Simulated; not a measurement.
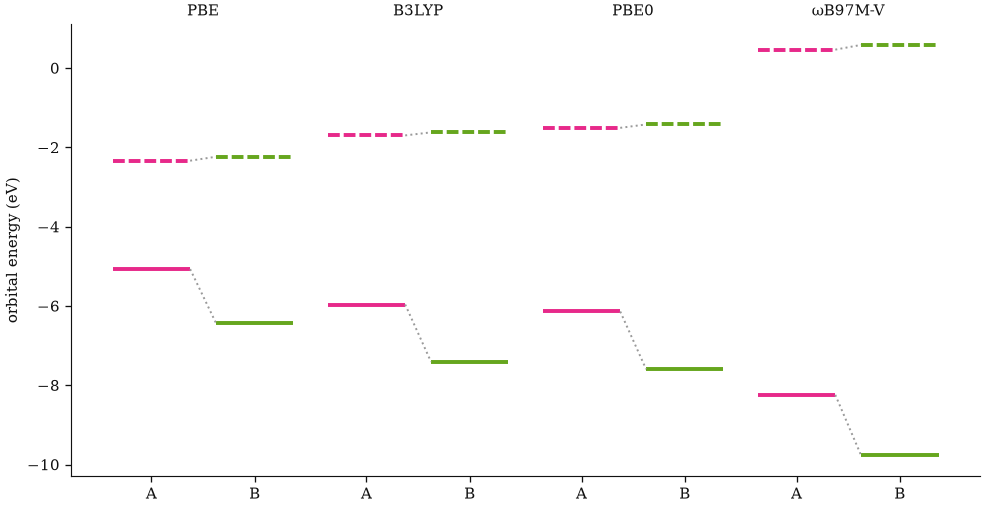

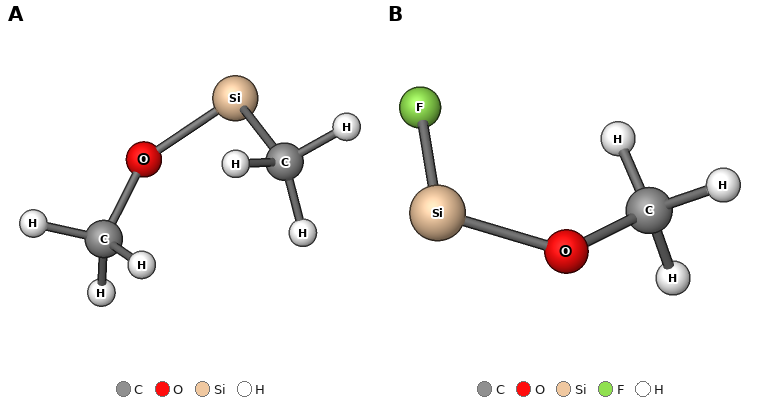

One change: A, C₂H₆OSi (SMILES CO[Si]C), becomes B, CH₃FOSi (SMILES CO[Si]F). CH₃ on Si is replaced by F. HOMO (solid) and LUMO (dashed) computed in def2-TZVPP at PBE0-D4/def2-TZVP geometries, both minima by their frequencies, gas phase. Empty levels above zero depend strongly on the basis.

> What does the change do to HOMO and LUMO?

PBE: the HOMO falls by 1.36 eV, the LUMO rises by 0.10 eV, and the separation goes from 2.73 to 4.19 eV. B3LYP: the HOMO falls by 1.44 eV, the LUMO rises by 0.08 eV, and the separation goes from 4.27 to 5.79 eV. PBE0: the HOMO falls by 1.45 eV, the LUMO rises by 0.09 eV, and the separation goes from 4.63 to 6.17 eV. ωB97M-V: the HOMO falls by 1.53 eV, the LUMO rises by 0.12 eV, and the separation goes from 8.71 to 10.35 eV.

> Do the functionals agree on the effect?

They agree on the direction for both levels; the HOMO shift lies between −1.53 and −1.36 eV and the LUMO shift between 0.08 and 0.12 eV, while the separations themselves differ by up to 6.2 eV between functionals.

Note: one conformer of each flexible molecule.
